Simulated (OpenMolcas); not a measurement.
**C3H10Si (trimethylsilane), step by step**

We compute a single-point energy (HF/ANO-S-MB), then the energy (CASSCF(8,8)/ANO-S-VDZP), then a single-point energy (CASPT2(8,8)/ANO-S-VDZP) of C3H10Si (trimethylsilane). 

The results are computed with OpenMolcas 26.06.

## (1) Starting point

C3H10Si has 14 atoms, charge 0, and is taken as a singlet. As SMILES, `C[SiH](C)C`. Geometry: relaxed at PBE0-D4/def2-TZVP.

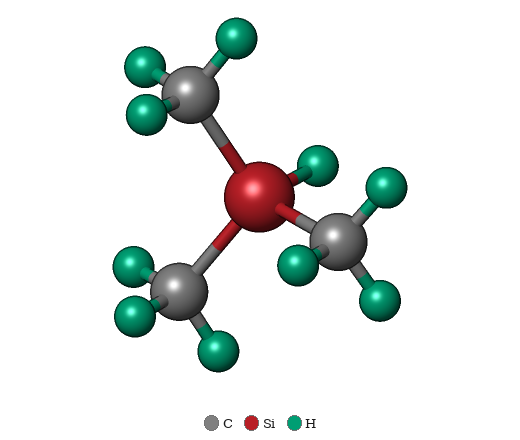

Viewed from a chosen angle; carbon grey, silicon red, hydrogen teal.

## (2) The energy at HF/ANO-S-MB (run 1)

Contents of step1.inp:

```
* C3H10Si Hartree-Fock

&GATEWAY
 Coord
 14
 angstrom
 C       -0.956800       1.082600      -1.038400
 Si      -0.338800      -0.014600       0.348900
 C        1.239400       0.684100       1.077800
 C       -0.051300      -1.756700      -0.277600
 H       -1.888100       0.697200      -1.460900
 H       -1.145900       2.098700      -0.683100
 H       -0.221600       1.141300      -1.845900
 H       -1.379500      -0.059300       1.420400
 H        2.029000       0.733500       0.322800
 H        1.601800       0.063500       1.901200
 H        1.081800       1.694100       1.464300
 H       -0.968800      -2.184000      -0.689800
 H        0.706900      -1.767300      -1.065700
 H        0.291900      -2.413100       0.526000
 Basis
 ANO-S-MB
 Group
 NoSym

&SEWARD

&SCF
 PrOrbitals
 1 1
```

Run with:

```sh
$ export MOLCAS_MEM=1860
$ pymolcas step1.inp > step1.log
```

The program printed:

```text
--- Start Module: gateway ---
[...]
--- Stop Module: gateway /rc=_RC_ALL_IS_WELL_ ---
--- Start Module: seward ---
[...]
      Basis functions           34
--- Stop Module: seward /rc=_RC_ALL_IS_WELL_ ---
[...]
--- Start Module: scf ---
[...]
       Convergence after   8 Iterations
[...]
::    Total SCF energy                               -408.0347846911
[...]
      Total spin, S                                     0.0000000000
[...]
      Total electronic charge=   42.000000
      Total            charge=   -0.000000
[...]
      Dipole Moment (debye):
      Origin of the operator (angstrom)=   -0.0891   -0.0038    0.0917
                   X=  1.5565E-01               Y=  6.2494E-03               Z= -1.5972E-01           Total=  2.2310E-01
      Quadrupole Moment (debye*angstrom):
[...]
--- Stop Module: scf /rc=_RC_ALL_IS_WELL_ ---
[...]
```

It took 2.4 s on 1 thread of Intel Xeon Platinum 8488C (Sapphire Rapids), shared host; peak memory 0.37 GiB.

## (3) A single-point energy at CASSCF(8,8)/ANO-S-VDZP (RICD fitting) (run 2)

Contents of step2.input:

```
* C3H10Si CASSCF
&gateway
coord
14
angstrom
C       -0.956800       1.082600      -1.038400
Si      -0.338800      -0.014600       0.348900
C        1.239400       0.684100       1.077800
C       -0.051300      -1.756700      -0.277600
H       -1.888100       0.697200      -1.460900
H       -1.145900       2.098700      -0.683100
H       -0.221600       1.141300      -1.845900
H       -1.379500      -0.059300       1.420400
H        2.029000       0.733500       0.322800
H        1.601800       0.063500       1.901200
H        1.081800       1.694100       1.464300
H       -0.968800      -2.184000      -0.689800
H        0.706900      -1.767300      -1.065700
H        0.291900      -2.413100       0.526000
basis
ANO-S-MB
group
NoSym
&seward
&rasscf
fileorb
$CurrDir/step1.ScfOrb
spin
1
nactel
8 0 0
inactive
17
ras2
8
orblisting
Nothing
>>> COPY $Project.RunFile RUNFIL1
>>> COPY $Project.RasOrb INPORB
&gateway
coord
14
angstrom
C       -0.956800       1.082600      -1.038400
Si      -0.338800      -0.014600       0.348900
C        1.239400       0.684100       1.077800
C       -0.051300      -1.756700      -0.277600
H       -1.888100       0.697200      -1.460900
H       -1.145900       2.098700      -0.683100
H       -0.221600       1.141300      -1.845900
H       -1.379500      -0.059300       1.420400
H        2.029000       0.733500       0.322800
H        1.601800       0.063500       1.901200
H        1.081800       1.694100       1.464300
H       -0.968800      -2.184000      -0.689800
H        0.706900      -1.767300      -1.065700
H        0.291900      -2.413100       0.526000
basis
ANO-S-VDZP
group
NoSym
ricd
&seward
>>> COPY $Project.RunFile RUNFIL2
&expbas
&rasscf
fileorb
$Project.ExpOrb
spin
1
nactel
8 0 0
inactive
17
ras2
8
orblisting
Nothing
orbappear
Compact
```

Run with:

```sh
$ export MOLCAS_MEM=1860
$ pymolcas step2.input > step2.log
```

The program printed:

```text
[...]
      Basis functions           34
[...]
      Number of active orbitals                  8
[...]
      Spin quantum number                      0.0
[...]
      Active orbitals                            8
[...]
      Number of CSFs                          1764
[...]
      Number of root(s) required                 1
[...]
      Convergence after 15 iterations
[...]
      printout of CI-coefficients larger than  0.05 for root  1
      energy=    -408.080995
      conf/sym  11111111     Coeff  Weight
             1  22220000  -0.98046 0.96130
            26  222000ud   0.05892 0.00347
            27  22200002   0.06783 0.00460
            58  22022000   0.05266 0.00277
            90  20220200   0.05267 0.00277
      Natural orbitals and occupation numbers for root  1
      sym 1:   1.989096   1.979395   1.979392   1.973521   0.016232   0.016229   0.019194   0.026941
      ************************************************************************************************************************
      *                                                    Final results                                                     *
[...]
::    RASSCF root number  1 Total energy:   -408.08099505
[...]
      Basis functions          110
[...]
      Convergence after 13 iterations
[...]
      Natural orbitals and occupation numbers for root  1
      sym 1:   1.988490   1.982703   1.982701   1.980758   0.013217   0.013215   0.014391   0.024525
      ************************************************************************************************************************
      *                                                    Final results                                                     *
[...]
::    RASSCF root number  1 Total energy:   -408.47043770
[...]
      Total electronic charge=   42.000000
      Total            charge=   -0.000000
[...]
```

Run time: 11 s. Hardware: 1 thread of Intel Xeon Platinum 8488C (Sapphire Rapids), shared host; peak memory 0.37 GiB.

## (4) The energy at CASPT2(8,8)/ANO-S-VDZP (RICD fitting, ipea shift 0.25 Eh, pt2 variant SS) (run 3)

Contents of step3.input:

```
&GATEWAY
 Coord
 14
 angstrom
 C       -0.956800       1.082600      -1.038400
 Si      -0.338800      -0.014600       0.348900
 C        1.239400       0.684100       1.077800
 C       -0.051300      -1.756700      -0.277600
 H       -1.888100       0.697200      -1.460900
 H       -1.145900       2.098700      -0.683100
 H       -0.221600       1.141300      -1.845900
 H       -1.379500      -0.059300       1.420400
 H        2.029000       0.733500       0.322800
 H        1.601800       0.063500       1.901200
 H        1.081800       1.694100       1.464300
 H       -0.968800      -2.184000      -0.689800
 H        0.706900      -1.767300      -1.065700
 H        0.291900      -2.413100       0.526000
 Basis = ANO-S-VDZP
 Group = NoSym
 RICD

&SEWARD

&RASSCF
 FileOrb = $CurrDir/step2.RasOrb
 Spin = 1
 Nactel = 8 0 0
 Inactive = 17
 Ras2 = 8
 OrbListing = Nothing
 OrbAppear = Compact

&CASPT2
 Imaginary = 0.2
```

Run with:

```sh
$ export MOLCAS_MEM=1860
$ pymolcas step3.input > step3.log
```

The program printed:

```text
--- Start Module: gateway ---
[...]
--- Stop Module: gateway /rc=_RC_ALL_IS_WELL_ ---
[...]
      Basis functions          110
[...]
--- Start Module: rasscf ---
[...]
      Number of active orbitals                  8
[...]
      Spin quantum number                      0.0
[...]
      Active orbitals                            8
[...]
      Number of CSFs                          1764
[...]
      Number of root(s) required                 1
[...]
      Convergence after  5 iterations
[...]
      printout of CI-coefficients larger than  0.05 for root  1
      energy=    -408.470438
      conf/sym  11111111     Coeff  Weight
             1  22220000   0.98373 0.96772
            26  222000ud  -0.05217 0.00272
      Natural orbitals and occupation numbers for root  1
      sym 1:   1.988490   1.982704   1.982702   1.980759   0.013216   0.013215   0.014390   0.024524
      ************************************************************************************************************************
      *                                                    Final results                                                     *
[...]
::    RASSCF root number  1 Total energy:   -408.47043770
[...]
      Total electronic charge=   42.000000
      Total            charge=   -0.000000
[...]
      Dipole Moment (debye):
      Origin of the operator (angstrom)=   -0.0891   -0.0038    0.0917
                   X=  3.5824E-01               Y=  1.5026E-02               Z= -3.6851E-01           Total=  5.1416E-01
      Quadrupole Moment (debye*angstrom):
[...]
--- Stop Module: rasscf /rc=_RC_ALL_IS_WELL_ ---
[...]
--- Start Module: caspt2 ---
[...]
      E2 (Variational):          -0.4994405996
      Total energy:            -408.9698783027
[...]
      Reference weight:           0.84674
[...]
::    CASPT2 Root  1     Total energy:   -408.96987830
[...]
--- Stop Module: caspt2 /rc=_RC_ALL_IS_WELL_ ---
[...]
```

It took 12 s on 1 thread of Intel Xeon Platinum 8488C (Sapphire Rapids), shared host; peak memory 0.088 GiB.

## (5) Results

```
                                                     quantity          value
                             run 1, HF/ANO-S-MB: total energy  -408.03478 Eh
                            run 1, HF/ANO-S-MB: dipole moment         0.22 D
                              run 1, HF/ANO-S-MB: HOMO energy      -13.72 eV
                              run 1, HF/ANO-S-MB: LUMO energy        6.99 eV
                            run 1, HF/ANO-S-MB: HOMO–LUMO gap       20.70 eV
                  run 2, CASSCF(8,8)/ANO-S-VDZP: total energy  -408.47044 Eh
run 2, CASSCF(8,8)/ANO-S-VDZP: dipole moment (CASSCF density)         0.51 D
                  run 3, CASPT2(8,8)/ANO-S-VDZP: total energy  -408.96988 Eh
run 3, CASPT2(8,8)/ANO-S-VDZP: dipole moment (CASSCF density)         0.51 D
```

Mulliken charges (run 1, HF/ANO-S-MB) run from -0.98 on C1 to +1.19 on Si2; they depend strongly on the basis. Mulliken charges (run 2, CASSCF(8,8)/ANO-S-VDZP) run from -0.25 on C1 to +0.09 on H5.
